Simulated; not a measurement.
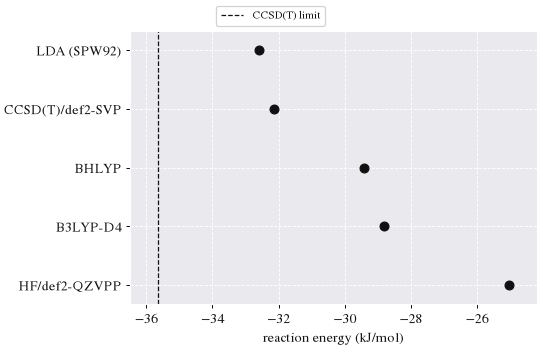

Electronic reaction energy of CH₃BClFO (BOC(F)Cl) + CH₃F (CF) → C₂H₃ClF₂ (FCC(F)Cl) + BH₃O (BO) (SMILES in brackets) at several levels (functionals in def2-TZVPP unless a basis is named), isolated molecules at PBE0-D4 triple-zeta geometries, minima by their frequencies, no zero-point or thermal terms. The line is frozen-core CCSD(T) at the basis limit (MP2 extrapolated from triple and quadruple zeta, plus CCSD(T) less MP2 in a smaller set). No dispersion term is added to BHLYP. The distance of CCSD(T)/def2-SVP to the limit includes basis error.

Question: What range do the values span, the line included?

Answer: From −35.6 kJ/mol (CCSD(T) limit) to −25.0 kJ/mol (HF/def2-QZVPP).

Question: Give the values.

Answer:
| level | kJ/mol | less CCSD(T) limit |
| --- | --- | --- |
| LDA (SPW92) | −32.6 | 3.0 |
| CCSD(T)/def2-SVP | −32.1 | 3.5 |
| BHLYP | −29.4 | 6.2 |
| B3LYP-D4 | −28.8 | 6.8 |
| HF/def2-QZVPP | −25.0 | 10.6 |
| CCSD(T) limit | −35.6 | 0.0 |

Caveats: one conformer of each flexible molecule.
